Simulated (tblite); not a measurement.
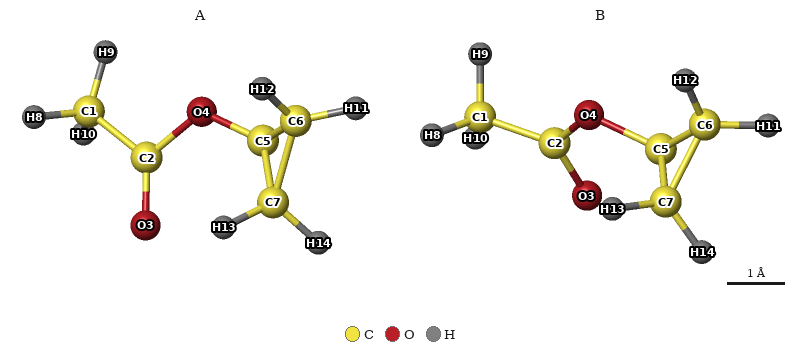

Two geometries of C5H7O2 (multiplicity 2), drawn at one scale. One is the start of a relaxation, the other its converged end. A ball-and-stick model, seen from a free direction.

Level of theory: GFN2-xTB geometry optimisation, gas phase (tblite). 

Question: Which geometry has the lower energy?

Answer: Structure A is the relaxed one. After 87 geometry steps the energy has fallen by 86.9 kJ/mol. O3 moves most after the best rigid fit: 1.42 Å. Largest moves by element: O 1.42 Å, H 0.57 Å, C 0.38 Å. Near-neighbour distances that change, for instance: O4–C5 1.432 → 1.346 Å, C2–O3 1.289 → 1.204 Å, C6–H11 1.127 → 1.080 Å, C5–C7 1.504 → 1.463 Å. Among the angles between lasting bonds that change: O4–C5–C7 118.4° → 133.1°, C1–C2–O4 124.1° → 110.3°, C1–C2–O3 115.6° → 126.1°. Groups turn about O4–C5 by about 60°, C1–C2 by about 45°.

The GFN2-xTB geometry optimisation behind this (14 atoms in its input) needed 0.42 s of wall time on one thread of Arm Neoverse V1, with a peak memory of 0.17 GiB. The host was shared with other jobs.
